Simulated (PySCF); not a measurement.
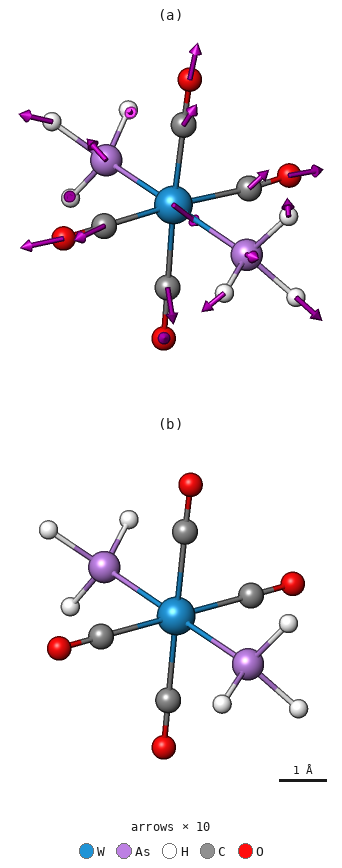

The structure of C₄H₆As₂O₄W before (top) and after (bottom) a relaxation, at one scale. The purple arrows give the displacements, 10 times their true length.

Style: ball-and-stick. Shown from a free direction.

The start comes from GFN2-xTB. Its atoms were then displaced at random by about 0.03 Å.

Method: PySCF, PBE0-D3(BJ)/def2-SVP geometry optimisation, gas phase. 

What changed between the two?

The largest moves after the best rigid fit, 0.10 Å, are those of W and O atoms. By element the largest moves are O 0.10 Å, W 0.10 Å, C 0.10 Å, H 0.09 Å, As 0.07 Å. Near-neighbour distances that change, for instance: C–W 1.878 → 2.050 Å, C–W 1.928 → 2.050 Å, C–O 1.245 → 1.149 Å, As–W 2.471 → 2.546 Å. Bond angles that change, for instance: H–As–H 90.6° → 96.6°, C–W–C 84.8° → 89.7°, C–W–C 175.0° → 179.8°. Over 6 geometry steps the energy falls by 134.2 kJ/mol. Cost: 2.4 min on 2 threads of Intel(R) Xeon(R) 6975P-C, with other jobs on the host.
